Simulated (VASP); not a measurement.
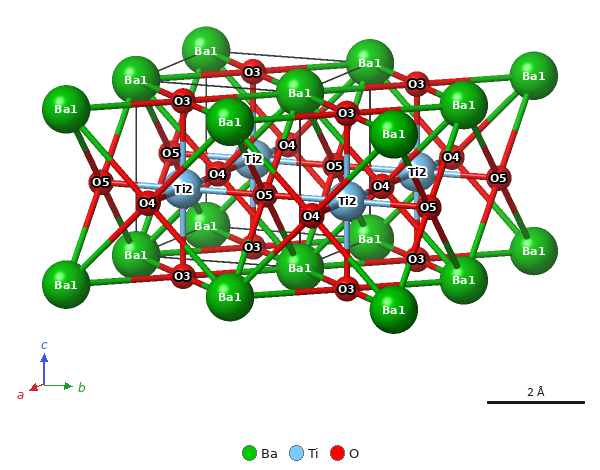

Figure 1. The input geometry (ball-and-stick view of the cell of the calculation, repeated 2 × 2 × 1, seen slightly off an axis; atoms are numbered from 1 in the order of the input).

**Band-structure run of BaTiO3 (part 1 of 2)**

The run: band-structure run of BaTiO3 (Pm-3m, 5 atoms in the cell). Method and program: Kohn-Sham DFT of a periodic cell, PBE, VASP PAW PBE potentials, recommended, no spin polarisation (VASP 6.6.1).

The structure was built on a prototype by a generator; it need not be a known phase.

INCAR
```
PREC     = Accurate       # precision mode
ENCUT    = 230            # plane-wave cutoff, eV
EDIFF    = 1E-7           # SCF threshold, eV
ISMEAR   = 0              # smearing method
SIGMA    = 0.02           # smearing width, eV
LREAL    = F              # projectors in reciprocal space
LASPH    = T              # aspherical terms in the spheres
NELM     = 60             # most SCF steps
ALGO     = Normal         # electronic algorithm
ISIF     = 2              # what is computed and relaxed
LWAVE    = F              # write WAVECAR
LCHARG   = F              # write CHGCAR
LMAXMIX  = 4              # l up to which the mixer works
GGA      = PE             # functional
NBANDS   = 28             # bands
KPAR     = 2
```

KPOINTS
```
Automatic mesh
0
Gamma
  8 8 8
```

KPOINTS_OPT
```
path GXMGRX,MR
10
line-mode
reciprocal
 0.0000000000  0.0000000000  0.0000000000  G
 0.0000000000  0.5000000000  0.0000000000  X

 0.0000000000  0.5000000000  0.0000000000  X
 0.5000000000  0.5000000000  0.0000000000  M

 0.5000000000  0.5000000000  0.0000000000  M
 0.0000000000  0.0000000000  0.0000000000  G

 0.0000000000  0.0000000000  0.0000000000  G
 0.5000000000  0.5000000000  0.5000000000  R

 0.5000000000  0.5000000000  0.5000000000  R
 0.0000000000  0.5000000000  0.0000000000  X

 0.5000000000  0.5000000000  0.0000000000  M
 0.5000000000  0.5000000000  0.5000000000  R
```

POSCAR
```
BaTiO3                                  
1.0
    3.7078145788     -0.0000000000      0.0000000000
   -0.0000000000      3.7078145788     -0.0000000000
   -0.0000000000      0.0000000000      3.7078145788
  Ba              Ti              O             
     1     1     3
Direct
     0.0000000000000000    0.0000000000000000    0.0000000000000000
     0.5000000000000000    0.5000000000000000    0.5000000000000000
     0.5000000000000000    0.5000000000000000    0.0000000000000000
     0.0000000000000000    0.5000000000000000    0.5000000000000000
     0.5000000000000000    0.0000000000000000    0.5000000000000000
```

Command:
```bash
cat potpaw_PBE.64/Ba_sv/POTCAR potpaw_PBE.64/Ti_sv/POTCAR potpaw_PBE.64/O/POTCAR > POTCAR
mpirun -np 2 vasp_std > vasp.out
```

OSZICAR
```
N       E                     dE             d eps       ncg     rms          rms(c)
DAV:   1     0.267257758033E+03    0.26726E+03   -0.13127E+04  2032   0.918E+02
DAV:   2    -0.223024689748E+02   -0.28956E+03   -0.27789E+03  2340   0.312E+02
DAV:   3    -0.442068762292E+02   -0.21904E+02   -0.21797E+02  2940   0.837E+01
DAV:   4    -0.447431702985E+02   -0.53629E+00   -0.53570E+00  2632   0.109E+01
DAV:   5    -0.447504337789E+02   -0.72635E-02   -0.72622E-02  2572   0.115E+00    0.300E+01
DAV:   6    -0.384095817092E+02    0.63409E+01   -0.19995E+01  2460   0.542E+01    0.133E+01
DAV:   7    -0.384373301469E+02   -0.27748E-01   -0.21758E+00  2512   0.753E+00    0.800E+00
DAV:   8    -0.384295805398E+02    0.77496E-02   -0.31461E-01  2264   0.352E+00    0.912E-01
DAV:   9    -0.384216981512E+02    0.78824E-02   -0.44107E-02  2472   0.133E+00    0.568E-01
DAV:  10    -0.384217078994E+02   -0.97482E-05   -0.10330E-02  2404   0.106E+00    0.136E-01
DAV:  11    -0.384214166723E+02    0.29123E-03   -0.17454E-03  2408   0.478E-01    0.691E-02
DAV:  12    -0.384213905902E+02    0.26082E-04   -0.41341E-04  2852   0.175E-01    0.473E-02
DAV:  13    -0.384213688190E+02    0.21771E-04   -0.13525E-04  2312   0.138E-01    0.134E-02
DAV:  14    -0.384213671975E+02    0.16214E-05   -0.75722E-06  2320   0.292E-02    0.351E-03
DAV:  15    -0.384213668340E+02    0.36352E-06   -0.11564E-06  2812   0.574E-03    0.293E-03
DAV:  16    -0.384213668120E+02    0.22000E-07   -0.14658E-07  1640   0.432E-03
   1 F= -.38421367E+02 E0= -.38421367E+02  d E =-.863459E-31
       N       E                     dE             ncg
DAV:   1    -0.788373930922E+03   -0.19314E+05     2028
DAV:   2    -0.103224501764E+05   -0.95341E+04     2184
DAV:   3    -0.112097376286E+05   -0.88729E+03     2916
DAV:   4    -0.112294744225E+05   -0.19737E+02     2460
DAV:   5    -0.112297720105E+05   -0.29759E+00     2524
DAV:   6    -0.112297796591E+05   -0.76486E-02     2492
DAV:   7    -0.112297797725E+05   -0.11345E-03     2664
DAV:   8    -0.112297797739E+05   -0.14033E-05     1952
DAV:   9    -0.112297797740E+05   -0.46131E-07     1352
       N       E                     dE             ncg
DAV:   1     0.201341646013E+04   -0.24765E+05     1420
DAV:   2    -0.522381590602E+04   -0.72372E+04     1604
DAV:   3    -0.589777427219E+04   -0.67396E+03     2164
DAV:   4    -0.591515197365E+04   -0.17378E+02     1748
DAV:   5    -0.591547611953E+04   -0.32415E+00     1792
DAV:   6    -0.591548394165E+04   -0.78221E-02     1792
DAV:   7    -0.591548413696E+04   -0.19531E-03     1952
DAV:   8    -0.591548413885E+04   -0.18928E-05     1636
DAV:   9    -0.591548413889E+04   -0.37264E-07     1112
```

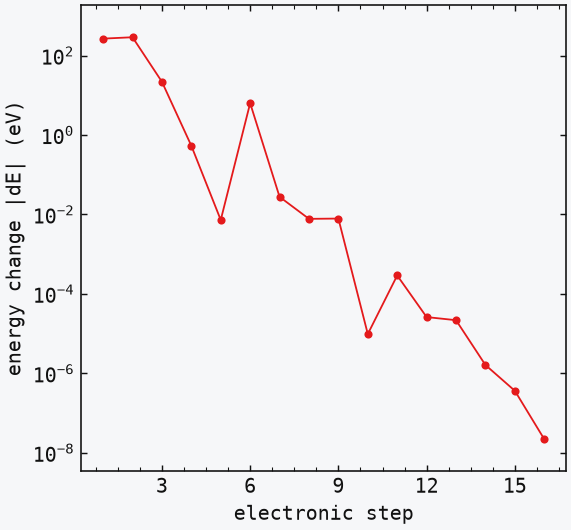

Figure 2. Convergence of the self-consistent field: energy change |dE| against the electronic step. It takes 16 electronic steps. The density is held fixed in the first few steps, and dE rises again when its update begins.

Parts of OUTCAR
```
PREC = Accurate
   ENCUT = 230
   EDIFF = 1E-7
   ISMEAR = 0
   LREAL = F
   LASPH = T
   NELM = 60
   ISIF = 2
   GGA = PE

 ion  position               nearest neighbor table
   1  0.000  0.000  0.000-   3 2.62   4 2.62   5 2.62   4 2.62   5 2.62   3 2.62   4 2.62   4 2.62
                             3 2.62   5 2.62   5 2.62   3 2.62   2 3.21   2 3.21   2 3.21   2 3.21
   2  0.500  0.500  0.500-   3 1.85   4 1.85   5 1.85   3 1.85   5 1.85   4 1.85   1 3.21   1 3.21
                             1 3.21   1 3.21   1 3.21   1 3.21   1 3.21   1 3.21
   3  0.500  0.500  0.000-   2 1.85   2 1.85   1 2.62   1 2.62   1 2.62   1 2.62
   4  0.000  0.500  0.500-   2 1.85   2 1.85   1 2.62   1 2.62   1 2.62   1 2.62
   5  0.500  0.000  0.500-   2 1.85   2 1.85   1 2.62   1 2.62   1 2.62   1 2.62

  LATTYP: Found a simple cubic cell.
 ALAT       =     3.7078145788

  Lattice vectors:

 A1 = (   3.7078145788,   0.0000000000,   0.0000000000)
 A2 = (   0.0000000000,   3.7078145788,   0.0000000000)
 A3 = (   0.0000000000,   0.0000000000,   3.7078145788)

Analysis of symmetry for initial positions (statically):
=====================================================================
 Subroutine PRICEL returns:
 Original cell was already a primitive cell.

 Routine SETGRP: Setting up the symmetry group for a
 simple cubic supercell.

 Subroutine GETGRP returns: Found 48 space group operations
 (whereof 48 operations were pure point group operations)
 out of a pool of 48 trial point group operations.

The static configuration has the point symmetry O_h .

Analysis of symmetry for dynamics (positions and initial velocities):
=====================================================================
 Subroutine PRICEL returns:
 Original cell was already a primitive cell.

 Routine SETGRP: Setting up the symmetry group for a
 simple cubic supercell.

 Subroutine GETGRP returns: Found 48 space group operations
 (whereof 48 operations were pure point group operations)
 out of a pool of 48 trial point group operations.

The dynamic configuration has the point symmetry O_h .

 Subroutine INISYM returns: Found 48 space group operations
 (whereof 48 operations are pure point group operations),
 and found     1 'primitive' translations

----------------------------------------------------------------------------------------

                                     Primitive cell

  volume of cell :      50.9746

  direct lattice vectors                    reciprocal lattice vectors
     3.707814579  0.000000000  0.000000000     0.269700649  0.000000000  0.000000000
     0.000000000  3.707814579  0.000000000     0.000000000  0.269700649  0.000000000
     0.000000000  0.000000000  3.707814579     0.000000000  0.000000000  0.269700649

  length of vectors
     3.707814579  3.707814579  3.707814579     0.269700649  0.269700649  0.269700649

  position of ions in fractional coordinates (direct lattice)
     0.000000000  0.000000000  0.000000000
     0.500000000  0.500000000  0.500000000
     0.500000000  0.500000000  0.000000000
     0.000000000  0.500000000  0.500000000
     0.500000000  0.000000000  0.500000000

  ion indices of the primitive-cell ions
   primitive index   ion index
                 1           1
                 2           2
                 3           3
                 4           4
                 5           5

----------------------------------------------------------------------------------------

 KPOINTS: Automatic mesh

Automatic generation of k-mesh.
 Grid dimensions read from file:
 generate k-points for:    8    8    8

 Generating k-lattice:

  Cartesian coordinates                     Fractional coordinates (reciprocal lattice)
     0.033712581  0.000000000  0.000000000     0.125000000  0.000000000  0.000000000
     0.000000000  0.033712581  0.000000000     0.000000000  0.125000000  0.000000000
     0.000000000  0.000000000  0.033712581     0.000000000  0.000000000  0.125000000

  Length of vectors
     0.033712581  0.033712581  0.033712581

  Shift w.r.t. Gamma in fractional coordinates (k-lattice)
     0.000000000  0.000000000  0.000000000

 Subroutine IBZKPT returns following result:
 ===========================================

 Found     35 irreducible k-points:

 Following reciprocal coordinates:
            Coordinates               Weight
  0.000000  0.000000  0.000000      1.000000
  0.125000  0.000000  0.000000      6.000000
  0.250000  0.000000  0.000000      6.000000
  0.375000  0.000000  0.000000      6.000000
  0.500000  0.000000  0.000000      3.000000
  0.125000  0.125000  0.000000     12.000000
  0.250000  0.125000  0.000000     24.000000
  0.375000  0.125000  0.000000     24.000000
  0.500000  0.125000  0.000000     12.000000
  0.250000  0.250000  0.000000     12.000000
  0.375000  0.250000  0.000000     24.000000
  0.500000  0.250000  0.000000     12.000000
  0.375000  0.375000  0.000000     12.000000
  0.500000  0.375000  0.000000     12.000000
  0.500000  0.500000  0.000000      3.000000
  0.125000  0.125000  0.125000      8.000000
  0.250000  0.125000  0.125000     24.000000
  0.375000  0.125000  0.125000     24.000000
  0.500000  0.125000  0.125000     12.000000
  0.250000  0.250000  0.125000     24.000000
  0.375000  0.250000  0.125000     48.000000
  0.500000  0.250000  0.125000     24.000000
  0.375000  0.375000  0.125000     24.000000
  0.500000  0.375000  0.125000     24.000000
 [... further k-points ...]
```

Timing: the PBE band structure behind this (5 atoms in its input) took 7.1 s (wall time) on 2 MPI ranks of Intel Xeon 6975P-C (Granite Rapids). The host was shared with other jobs, which can slow a run.
